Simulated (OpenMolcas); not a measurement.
Excited-state calculation of InH2O (part 3 of 3)

The same run, continued: InH2O, multiplicity 2, SMILES [O][InH2]; CASPT2/def2-TZVP (OpenMolcas 26.06). The geometry comes from this level: GFN2-xTB.

Geometry of the input (Å):
```
O  -1.7165  -0.0439  -0.3071
In 0.0717  -0.1987  0.1172
H  1.3165  -1.1214  0.8374
H  0.3283  1.3640  -0.6475
```

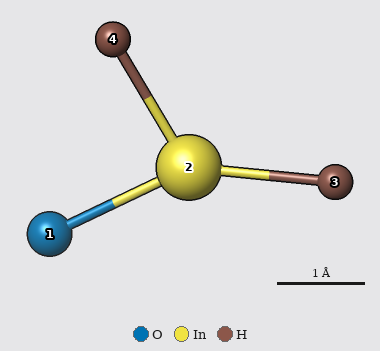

Figure 1. The structure as given in the input (ball-and-stick view, seen at a tilt; atoms are numbered from 1 in the order of the input). Sticks mark near contacts.

## Output, continued
```
-----------------------------------------------------------------------------------------------------------------------------
   1    -0.003658   -0.002110   -0.024903   -0.042785   -0.018233   -0.065311   -0.051071   -0.300489   -0.508560    0.033504
   2    -0.004192   -0.002327   -0.026429   -0.043834   -0.018964   -0.065395   -0.051273   -0.301270   -0.513684    0.009129
   3    -0.004195   -0.002343   -0.026513   -0.043900   -0.018964   -0.065462   -0.051319   -0.301239   -0.513936    0.002941
   4    -0.004218   -0.002345   -0.026439   -0.043814   -0.018935   -0.065453   -0.051302   -0.301200   -0.513708    0.000845
   5    -0.004217   -0.002346   -0.026433   -0.043805   -0.018938   -0.065451   -0.051299   -0.301203   -0.513691    0.000257
   6    -0.004215   -0.002346   -0.026432   -0.043812   -0.018941   -0.065453   -0.051301   -0.301207   -0.513706    0.000075
   7    -0.004215   -0.002346   -0.026432   -0.043813   -0.018941   -0.065453   -0.051301   -0.301207   -0.513707    0.000026
   8    -0.004215   -0.002346   -0.026433   -0.043812   -0.018941   -0.065453   -0.051301   -0.301207   -0.513706    0.000008
   9    -0.004215   -0.002346   -0.026433   -0.043812   -0.018941   -0.065453   -0.051301   -0.301207   -0.513706    0.000003
-----------------------------------------------------------------------------------------------------------------------------

  FINAL CASPT2 RESULT:

      Reference energy:        -265.1507282976
      E2 (Non-variational):      -0.5137059012
      E2 (Variational):          -0.5137059019
      Total energy:            -265.6644341995
      Residual norm:              0.0000008177
      Reference weight:           0.88910

      Contributions to the CASPT2 correlation energy
      Active & Virtual Only:         -0.0918851419
      One Inactive Excited:          -0.0993275319
      Two Inactive Excited:          -0.3224932275

++ Denominators, etc.
--------------------------------------------------------------------------------------------------------------
 Report on small energy denominators, large coefficients, and large energy contributions.
CASE  SYMM ACTIVE-MIX  NON-ACTIVE INDICES          DENOMINATOR     RHS VALUE       COEFFICIENT     CONTRIBUTION
VJTU     1  Mu1.0001  In1.013                       0.18617533      0.00458773     -0.02846907     -0.00013061
BVATM    1  Mu1.0003  Se1.052 Se1.051               4.52742394      0.11576215     -0.02553578     -0.00295608
BJAIP    1  Se1.022 In1.013 Se1.022 In1.013         1.16270690      0.03217688     -0.02936834     -0.00094498
--

   (Skipping property calculation,
    use PROP keyword to activate)
--

  Total CASPT2 energies:

  State-specific CASPT2 energies obtained using
  rotated states do not have a well-defined physical
  meaning, however they can be extracted from the
  diagonal of the effective Hamiltonian.

++ Multi-State CASPT2 section:
********************************************************************************
  MULTI-STATE CASPT2 SECTION
--------------------------------------------------------------------------------

  Output diagonal energies have been shifted. Add    265.00000000000000

  Effective Hamiltonian matrix (Symmetric):

                1               2               3
   1      -530.71949974
   2        -0.00000086   -530.69801130
   3        -0.01582416      0.00000173   -530.67095971

       Total RMS-CASPT2 energies:
::    RMS-CASPT2 Root  1     Total energy:   -265.72420277
::    RMS-CASPT2 Root  2     Total energy:   -265.69801130
::    RMS-CASPT2 Root  3     Total energy:   -265.66625668

       Eigenvectors:
            0.95856027      0.00000494     -0.28488983
            0.00001264      1.00000000      0.00005987
            0.28488983     -0.00006099      0.95856026

       In terms of the input states:
            0.99991835     -0.00000904      0.01277856
            0.00000901      1.00000000      0.00000245
           -0.01277856     -0.00000233      0.99991835

--

  THE ORIGINAL CI ARRAYS ARE NOW MIXED AS LINEAR
  COMBINATIONS, GIVEN BY THE EIGENVECTORS.
  A NEW JOBIPH FILE NAMED 'JOBMIX' IS PREPARED.
********************************************************************************

++ Mixed CI coefficients:
  The CI coefficients for the MIXED state nr.   1
--------------------------------------------------------------------------------
 CI COEFFICIENTS LARGER THAN  5.00E-02
  Occupation of active orbitals, and spin coupling
  of open shells. (u,d: Spin up or down).
  SGUGA info is (Midvert:IsyUp:UpperWalk/LowerWalk)
        Conf  SGUGA info        Occupation    Coefficient         Weight
           1  ( 1:1:   1/   1)   22u00          -0.971483       0.943779
           2  ( 1:1:   1/   2)   2u200           0.179852       0.032347
          30  ( 4:1:   1/   3)   20u20          -0.076698       0.005883
          36  ( 4:1:   3/   4)   uduud           0.057594       0.003317
          41  ( 4:1:   4/   5)   02u02          -0.075130       0.005644
          66  ( 6:1:   1/   1)   uuudd          -0.063403       0.004020

  The CI coefficients for the MIXED state nr.   2
--------------------------------------------------------------------------------
 CI COEFFICIENTS LARGER THAN  5.00E-02
  Occupation of active orbitals, and spin coupling
  of open shells. (u,d: Spin up or down).
  SGUGA info is (Midvert:IsyUp:UpperWalk/LowerWalk)
        Conf  SGUGA info        Occupation    Coefficient         Weight
           3  ( 1:1:   1/   3)   u2200          -0.991638       0.983346
          46  ( 4:1:   1/   7)   u0220           0.084265       0.007101
          51  ( 4:1:   2/   8)   0u2du          -0.082045       0.006731

  The CI coefficients for the MIXED state nr.   3
--------------------------------------------------------------------------------
 CI COEFFICIENTS LARGER THAN  5.00E-02
  Occupation of active orbitals, and spin coupling
  of open shells. (u,d: Spin up or down).
  SGUGA info is (Midvert:IsyUp:UpperWalk/LowerWalk)
        Conf  SGUGA info        Occupation    Coefficient         Weight
           1  ( 1:1:   1/   1)   22u00          -0.179057       0.032061
           2  ( 1:1:   1/   2)   2u200          -0.975141       0.950900
          48  ( 4:1:   3/   7)   u02ud           0.077431       0.005996
          53  ( 4:1:   4/   8)   0u202          -0.081867       0.006702

--

--- Stop Module: caspt2 /rc=_RC_ALL_IS_WELL_ ---
--- Module caspt2 spent 8 seconds ---

.##################.
.# Happy landing! #.
.##################.

    Timing: Wall=16.25 User=14.65 System=1.59
```

## Key numbers

| quantity | value |
| --- | --- |
| outcome | converged |
| total energy | −265.724203 hartree |
| CASSCF energy | −265.224649 hartree |
| basis functions | 93 |
| wall time | 17 s |
| peak memory | 0.089 GiB |

## Notes

Settings noted for this run: roots set to 3 (from default).

Hardware used: one thread of Arm Neoverse V1. The host was shared with other jobs.
